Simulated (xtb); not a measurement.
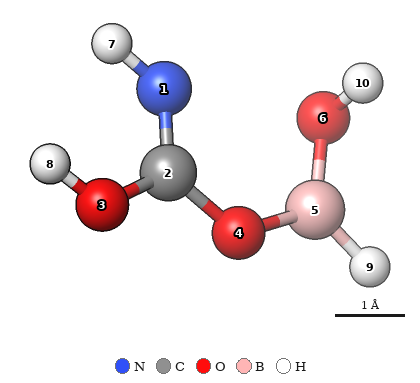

Figure 1. The input geometry (ball-and-stick view, seen at a tilt; atoms are numbered from 1 in the order of the input).

# Single-point calculation, with input and output: CH4BNO3 (charge +1)

System: CH4BNO3, charge +1, multiplicity 2.
Method: GFN2-xTB, ALPB solvent hexane (xtb 6.7.1).

The geometry is that of the parent species in another charge or spin state. The geometry comes from this level: RDKit embedding + UFF.

Input:
```python
import subprocess
from rdkit import Chem
from rdkit.Chem import AllChem

m = Chem.AddHs(Chem.MolFromSmiles("N=C(O)OBO"))
AllChem.EmbedMolecule(m, randomSeed=391)
AllChem.UFFOptimizeMolecule(m)
Chem.MolToXYZFile(m, "conf.xyz")
run = subprocess.run(["xtb", "conf.xyz", "-v", "--gfn2", "--iterations", "100", "-I", "detailed.inp", "-c", "1", "-u", "1", "--alpb", "hexane", "--parallel", "1"], capture_output=True, text=True)
print(run.stdout)
```

File detailed.inp:
```
$scc
   broydamp=0.2
$end
```

File conf.xyz:
```
10

N      0.744252    0.986474    0.411297
C      0.909441   -0.170799   -0.150213
O      2.173286   -0.560790   -0.587468
O     -0.164309   -1.052166   -0.330166
B     -1.581270   -0.791209    0.069310
O     -1.978380    0.466184    0.700111
H      1.541478    1.646862    0.548095
H      2.981144    0.041279   -0.479407
H     -2.397385   -1.622329   -0.126602
H     -2.228257    1.056493   -0.054955
```

Command:
```bash
python calc.py
```

What the program printed:
```
* xtb version 6.7.1
$$$$$$$$$$$$$$$$$$$$$$$$$$$$$$$$$$$$$$$$$$$$$$$$$$$$$$$$$$$$$$$$$$$$$$$$
 CONSTRAINTS & SCANS: DEBUG SECTION
$$$$$$$$$$$$$$$$$$$$$$$$$$$$$$$$$$$$$$$$$$$$$$$$$$$$$$$$$$$$$$$$$$$$$$$$
   ID    Z sym.   atoms
    1    7 N      1
    2    6 C      2
    3    8 O      3, 4, 6
    4    5 B      5
    5    1 H      7-10
$$$$$$$$$$$$$$$$$$$$$$$$$$$$$$$$$$$$$$$$$$$$$$$$$$$$$$$$$$$$$$$$$$$$$$$$

           -------------------------------------------------
          |                Calculation Setup                |
           -------------------------------------------------

          program call               : xtb conf.xyz -v --gfn2 --iterations 100 -I detailed.inp -c 1 -u 1 --alpb hexane --parallel 1
          coordinate file            : conf.xyz
          xtbhome directory          : .
          path for xtb               : [file]
          xcontrol input file        : detailed.inp
          omp threads                :                     1

           -------------------------------------------------
          |                 G F N 2 - x T B                 |
           -------------------------------------------------

      * Hamiltonian:
        H0-scaling (s, p, d)           1.850000    2.230000    2.230000
        zeta-weighting                 0.500000
      * Dispersion:
        s8                             2.700000
        a1                             0.520000
        a2                             5.000000
        s9                             5.000000
      * Repulsion:
        kExp                           1.500000    1.000000
        rExp                           1.000000
      * Coulomb:
        alpha                          2.000000
        third order                    shell-resolved
        anisotropic                    true
        a3                             3.000000
        a5                             4.000000
        cn-shift                       1.200000
        cn-exp                         4.000000
        max-rad                        5.000000

      * Solvation model:               ALPB
        Solvent                        hexane
        Parameter file                 internal GFN2-xTB/ALPB
        Dielectric constant                1.8800E+00
        Reference state                gsolv [1 M gas/solution]
        Free energy shift                  4.8134E-03 Eh       3.0204E+00 kcal/mol
        Temperature                        2.9815E+02 K
        Density                            6.6000E-01 kg/L
        Solvent mass                       8.6180E+01 g/mol
        Interaction kernel             P16
        Born radius scaling (c1)           1.1040E+00
        Born radii integrator          GBOBC
        Born offset                        0.0000E+00 a0       0.0000E+00 AA
        H-bond correction              false
        Ion screening                  false
        Surface tension                    1.0000E-05 Eh       1.5569E+01 dyn/cm
        Grid points                               230 per atom

          ...................................................
          :                      SETUP                      :
          :.................................................:
          :  # basis functions                  28          :
          :  # atomic orbitals                  28          :
          :  # shells                           16          :
          :  # electrons                        33          :
          :  max. iterations                   100          :
          :  Hamiltonian                  GFN2-xTB          :
          :  restarted?                      false          :
          :  GBSA solvation                   true          :
          :  PC potential                    false          :
          :  electronic temp.          300.0000000     K    :
          :  accuracy                    1.0000000          :
          :  -> integral cutoff          0.2500000E+02      :
          :  -> integral neglect         0.1000000E-07      :
          :  -> SCF convergence          0.1000000E-05 Eh   :
          :  -> wf. convergence          0.1000000E-03 e    :
          :  Broyden damping             0.2000000          :
          :  net charge                          1          :
          :  unpaired electrons                  1          :
          ...................................................

 iter      E             dE          RMSdq      gap      omega  full diag
   1    -20.0419364 -0.200419E+02  0.860E+00    3.41       0.0  T
   2    -20.1598432 -0.117907E+00  0.607E+00    4.21       1.0  T
   3    -20.1494228  0.104204E-01  0.379E+00    3.94       1.0  T
   4    -20.1168156  0.326072E-01  0.347E+00    3.22       1.0  T
   5    -20.1626289 -0.458133E-01  0.148E+00    3.94       1.0  T
   6    -20.1361542  0.264747E-01  0.192E+00    4.22       1.0  T
   7    -20.1816338 -0.454796E-01  0.772E-01    4.17       1.0  T
   8    -20.1788242  0.280967E-02  0.768E-01    4.10       1.0  T
   9    -20.1863306 -0.750644E-02  0.108E-01    4.21       1.0  T
  10    -20.1860349  0.295712E-03  0.184E-01    4.21       1.0  T
  11    -20.1863633 -0.328363E-03  0.609E-02    4.21       1.0  T
  12    -20.1863707 -0.745332E-05  0.454E-02    4.22       1.0  T
  13    -20.1863777 -0.695289E-05  0.379E-02    4.21       1.0  T
  14    -20.1863933 -0.156200E-04  0.375E-03    4.21       8.4  T
  15    -20.1863928  0.479486E-06  0.745E-03    4.21       4.2  T
  16    -20.1863933 -0.500268E-06  0.166E-03    4.21      19.1  T
  17    -20.1863933 -0.347063E-07  0.557E-04    4.21      56.7  T
  18    -20.1863933 -0.751033E-09  0.423E-04    4.21      74.8  T

   *** convergence criteria satisfied after 18 iterations ***

         #    Occupation            Energy/Eh            Energy/eV
      -------------------------------------------------------------
         1        2.0000           -0.8618309             -23.4516
       ...           ...                  ...                  ...
        11        2.0000           -0.6597193             -17.9519
        12        2.0000           -0.6433111             -17.5054
        13        2.0000           -0.6223181             -16.9341
        14        2.0000           -0.6084993             -16.5581
        15        1.9998           -0.5795069             -15.7692
        16        1.9989           -0.5776435             -15.7185
        17        1.0013           -0.5648205             -15.3695 (HOMO)
        18                         -0.4100589             -11.1583 (LUMO)
        19                         -0.3543996              -9.6437
        20                         -0.2103454              -5.7238
        21                         -0.0926254              -2.5205
        22                         -0.0777475              -2.1156
       ...                                ...                  ...
        28                          0.3252947               8.8517
      -------------------------------------------------------------
                  HL-Gap            0.1547616 Eh            4.2113 eV
             Fermi-level           -0.5293045 Eh          -14.4031 eV

 SCC (total)                   0 d,  0 h,  0 min,  0.008 sec
 SCC setup                      ...        0 min,  0.000 sec (  3.728%)
 Dispersion                     ...        0 min,  0.000 sec (  0.740%)
 classical contributions        ...        0 min,  0.000 sec (  0.179%)
 integral evaluation            ...        0 min,  0.001 sec ( 12.018%)
 iterations                     ...        0 min,  0.004 sec ( 57.197%)
 molecular gradient             ...        0 min,  0.002 sec ( 24.325%)
 printout                       ...        0 min,  0.000 sec (  1.667%)

         :::::::::::::::::::::::::::::::::::::::::::::::::::::
         ::                     SUMMARY                     ::
         :::::::::::::::::::::::::::::::::::::::::::::::::::::
         :: total energy             -20.078641031350 Eh    ::
         :: total w/o Gsasa/hb       -20.075854128257 Eh    ::
         :: gradient norm              0.131466637137 Eh/a0 ::
         :: HOMO-LUMO gap              4.211277395018 eV    ::
         ::.................................................::
         :: HOMO orbital eigv.       -15.369548616686 eV    ::
         :: LUMO orbital eigv.       -11.158271221668 eV    ::
         ::.................................................::
         :: SCC energy               -20.186391528074 Eh    ::
         :: -> isotropic ES            0.171329731011 Eh    ::
         :: -> anisotropic ES          0.000028843703 Eh    ::
         :: -> anisotropic XC          0.001428941978 Eh    ::
         :: -> dispersion             -0.003985699532 Eh    ::
         :: -> Gsolv                  -0.049590156871 Eh    ::
         ::    -> Gelec               -0.046803253778 Eh    ::
         ::    -> Gsasa               -0.007600258912 Eh    ::
         ::    -> Ghb                  0.000000000000 Eh    ::
         ::    -> Gshift               0.004813355820 Eh    ::
         :: repulsion energy           0.107750496724 Eh    ::
         :: add. restraining           0.000000000000 Eh    ::
         :: total charge               1.000000000000 e     ::
         ::.................................................::
         :: atomisation energy         2.103153212511 Eh    ::
         :::::::::::::::::::::::::::::::::::::::::::::::::::::

           -------------------------------------------------
          |                Property Printout                |
           -------------------------------------------------

    * Orbital Energies and Occupations

         #    Occupation            Energy/Eh            Energy/eV
      -------------------------------------------------------------
         1        2.0000           -0.8618309             -23.4516
       ...           ...                  ...                  ...
         5        2.0000           -0.7776429             -21.1607
         6        2.0000           -0.7352749             -20.0078
         7        2.0000           -0.7164161             -19.4947
         8        2.0000           -0.7054680             -19.1968
         9        2.0000           -0.6855556             -18.6549
        10        2.0000           -0.6716722             -18.2771
        11        2.0000           -0.6597193             -17.9519
        12        2.0000           -0.6433111             -17.5054
        13        2.0000           -0.6223181             -16.9341
        14        2.0000           -0.6084993             -16.5581
        15        1.9998           -0.5795069             -15.7692
        16        1.9989           -0.5776435             -15.7185
        17        1.0013           -0.5648205             -15.3695 (HOMO)
        18                         -0.4100589             -11.1583 (LUMO)
        19                         -0.3543996              -9.6437
        20                         -0.2103454              -5.7238
        21                         -0.0926254              -2.5205
        22                         -0.0777475              -2.1156
        23                         -0.0291300              -0.7927
        24                          0.0406540               1.1063
        25                          0.0783850               2.1330
        26                          0.1377658               3.7488
        27                          0.2254971               6.1361
        28                          0.3252947               8.8517
      -------------------------------------------------------------
                  HL-Gap            0.1547616 Eh            4.2113 eV
             Fermi-level           -0.5293045 Eh          -14.4031 eV

     #   Z          covCN         q      C6AA      α(0)
     1   7 N        1.769    -0.185    25.793     7.520
     2   6 C        2.614     0.391    20.411     7.389
     3   8 O        1.648    -0.297    18.966     5.879
     4   8 O        1.626    -0.219    17.658     5.672
     5   5 B        2.493     0.457    16.783     7.180
     6   8 O        1.582    -0.337    19.719     5.992
     7   1 H        0.858     0.280     0.776     1.380
     8   1 H        0.796     0.399     0.488     1.098
     9   1 H        0.935     0.119     1.624     1.993
    10   1 H        0.801     0.394     0.496     1.106

 Mol. C6AA /au·bohr⁶  :        906.409408
 Mol. C8AA /au·bohr⁸  :      20749.348460
 Mol. α(0) /au        :         45.209120

Wiberg/Mayer (AO) data.
largest (>0.10) Wiberg bond orders for each atom

 ---------------------------------------------------------------------------
     #   Z sym  total        # sym  WBO       # sym  WBO       # sym  WBO
 ---------------------------------------------------------------------------
     1   7 N    3.236 --     2 C    1.668     7 H    0.884     6 O    0.239
                             3 O    0.180     4 O    0.103
     2   6 C    3.933 --     1 N    1.668     3 O    1.135     4 O    1.096
     3   8 O    2.255 --     2 C    1.135     8 H    0.819     1 N    0.180
     4   8 O    2.414 --     5 B    1.097     2 C    1.096     1 N    0.103
     5   5 B    3.220 --     6 O    1.144     4 O    1.097     9 H    0.832
     6   8 O    2.306 --     5 B    1.144    10 H    0.802     1 N    0.239
     7   1 H    0.921 --     1 N    0.884
     8   1 H    0.840 --     3 O    0.819
     9   1 H    0.977 --     5 B    0.832
    10   1 H    0.845 --     6 O    0.802
 ---------------------------------------------------------------------------

Topologies differ in total number of bonds
Writing topology from bond orders to xtbtopo.mol

molecular dipole:
                 x           y           z       tot (Debye)
 q only:        0.021       0.624      -0.316
   full:        0.332       0.883      -0.399       2.603
molecular quadrupole (traceless):
                xx          xy          yy          xz          yz          zz
 q only:       17.624       6.982      -5.188       2.281      -0.685     -12.437
  q+dip:       19.039       8.425      -5.778       3.694      -1.563     -13.261
   full:       18.300       7.789      -6.329       3.972      -2.611     -11.971

           -------------------------------------------------
          | TOTAL ENERGY              -20.078641031350 Eh   |
          | GRADIENT NORM               0.131466637137 Eh/α |
          | HOMO-LUMO GAP               4.211277395018 eV   |
           -------------------------------------------------

------------------------------------------------------------------------
 unit  open   action     filename
   10 false : read       detailed.inp
   10 false : read       conf.xyz
   10 false : read       detailed.inp
   10 false : read       [file]
   10 false : written    charges
   10 false : written    wbo
   10 false : written    xtbtopo.mol
   10 false : written    xtbrestart

------------------------------------------------------------------------
------------------------------------------------------------------------
 total:
 *  cpu-time:     0 d,  0 h,  0 min,  0.018 sec
 * ratio c/w:     1.000 speedup
 SCF:
 *  cpu-time:     0 d,  0 h,  0 min,  0.008 sec
 * ratio c/w:     1.000 speedup
```

Summary:

```tsv
quantity	value
outcome	converged
electrons treated	33
total energy	−20.078641 hartree
dispersion energy	−0.003986 hartree
solvation energy	−0.049590 hartree
basis functions	28
hardware	1 thread of Intel Xeon @ 2.50GHz (Skylake/Cascade Lake), 16 GiB of memory available, shared host
peak memory	0.079 GiB
```

Settings chosen away from the usual ones: method = gfn2-xtb; task = energy; x = {"max_iter": 100, "broyden_damping": 0.2}; partner = cation; sm = ALPB; solvent = hexane.
